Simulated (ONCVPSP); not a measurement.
## Pb: pseudopotential generation

System: lead (Pb, Z = 82), core [Xe] 4f14, reference valence 5d10 6s1.5 6p2.5, valence charge 14.
Method: ONCV potential, PBEsol, scalar-relativistic, made with ONCVPSP 4.0.1.

Outcome:

| quantity | value |
| --- | --- |
| outcome | ended with an error |
| hardware | 1 CPU thread, shared host |

Diagnosis:

The generator stopped with the message “ERROR pspot: first pseudo wave function has node, program will stop”. In words: the optimised pseudo-wave of the first projector has a node, so the radial equation cannot be inverted for a potential. It was at work on the s channel when it stopped.

Input:
```
# ATOM AND REFERENCE CONFIGURATION
# atsym  z   nc   nv     iexc    psfile
  Pb 82.00   12    3  -116133      upf
#
#   n    l    f
    1    0    2.00
    2    0    2.00
    2    1    6.00
    3    0    2.00
    3    1    6.00
    3    2   10.00
    4    0    2.00
    4    1    6.00
    4    2   10.00
    4    3   14.00
    5    0    2.00
    5    1    6.00
    5    2   10.00
    6    0    1.50
    6    1    2.50
#
# PSEUDOPOTENTIAL AND OPTIMIZATION
# lmax
    2
#
#   l,   rc,      ep,       ncon, nbas, qcut
    0    1.55    0.00    3    8    5.50
    1    2.85    0.00    5    8    2.70
    2    1.55    0.00    4    8   11.50
#
# LOCAL POTENTIAL
# lloc, lpopt,  rc(5),   dvloc0
    2    5    1.55    0.00
#
# VANDERBILT-KLEINMAN-BYLANDER PROJECTORs
# l, nproj, debl
    0    2    2.70
    1    2    1.80
    2    0    1.70
#
# MODEL CORE CHARGE
# icmod, fcfact, rcfact
    3    4.75    1.80
#
# LOG DERIVATIVE ANALYSIS
# epsh1, epsh2, depsh
   -2.00    5.00    0.02
#
# OUTPUT GRID
# rlmax, drl
    6.00    0.01
#
# TEST CONFIGURATIONS
# ncnf
    4
# nvcnf
#   n    l    f
    3
    5    2   10.00
    6    0    2.00
    6    1    2.00
#
    3
    5    2   10.00
    6    0    2.00
    6    1    1.00
#
    3
    5    2   10.00
    6    0    2.00
    6    1    0.00
#
    3
    5    2   10.00
    6    0    0.00
    6    1    0.00
#
```

Run as:
```bash
oncvpsp.x < Pb.dat > Pb.out
```

Output (extracts):
```
ONCVPSP  (Optimized Norm-Conservinng Vanderbilt PSeudopotential)
scalar-relativistic version 4.0.1

#   n    l    f        energy (Ha)
    1    0    2.00    -3.2379552E+03
    2    0    2.00    -5.7917935E+02
    2    1    6.00    -4.9677319E+02
    3    0    2.00    -1.3905219E+02
    3    1    6.00    -1.1543067E+02
    3    2   10.00    -9.1352471E+01
    4    0    2.00    -3.1494896E+01
    4    1    6.00    -2.3754955E+01
    4    2   10.00    -1.4804220E+01
    4    3   14.00    -4.9196609E+00
    5    0    2.00    -5.3331251E+00
    5    1    6.00    -3.1876602E+00
    5    2   10.00    -8.0956060E-01
    6    0    1.50    -4.6551420E-01
    6    1    2.50    -1.4305995E-01

Reference configufation results
  iterations    23
  all-electron total energy (Ha)   -2.08761599D+04

Begin loop to  construct optimized pseudo wave functions
and semi-local pseudopoentials for all angular momenta

   Wellstate for l =  0  n =  8
     eigenvalue =   2.2345
     asymptotic potential =   2.7345
     half-point radius =  3.7911

Calculating optimized projector #   1

 for l=   0

    Fraction of norm inside rc  0.150327
    Optimizing pswf for qcut=   5.50 a_B^-1,  ecut=  15.11 Ha
    Residual kinetic energy error=  2.42D-05 Ha
 ERROR pspot:  first pseudo wave function has node,          program will stop
 ERROR pspot: try changing psp parameters for this l
```

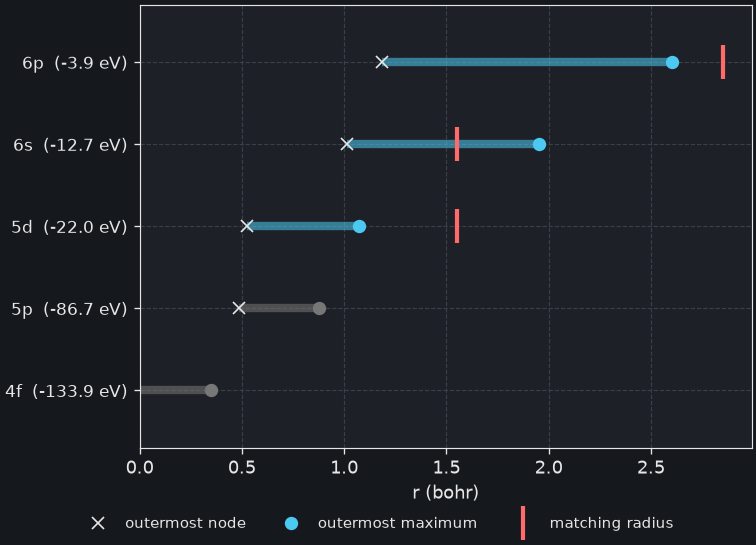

**Figure 1.** Outer shells of the all-electron reference atom: each bar runs from the outermost node (or the nucleus) to the outermost maximum of u(r); the tick is the radius chosen for the pseudo-wave. Shells without a tick have no pseudo-wave of their own. Levels, nodes and maxima are from ld1.x, scalar-relativistic.

- Radii against the shells: 5d: 1.55 bohr, outside the maximum; 6s: 1.55 bohr, between node and maximum; 6p: 2.85 bohr, outside the maximum.

Cost: the ONCVPSP run behind this lasted 0.26 s of wall time on one thread (processor not recorded).
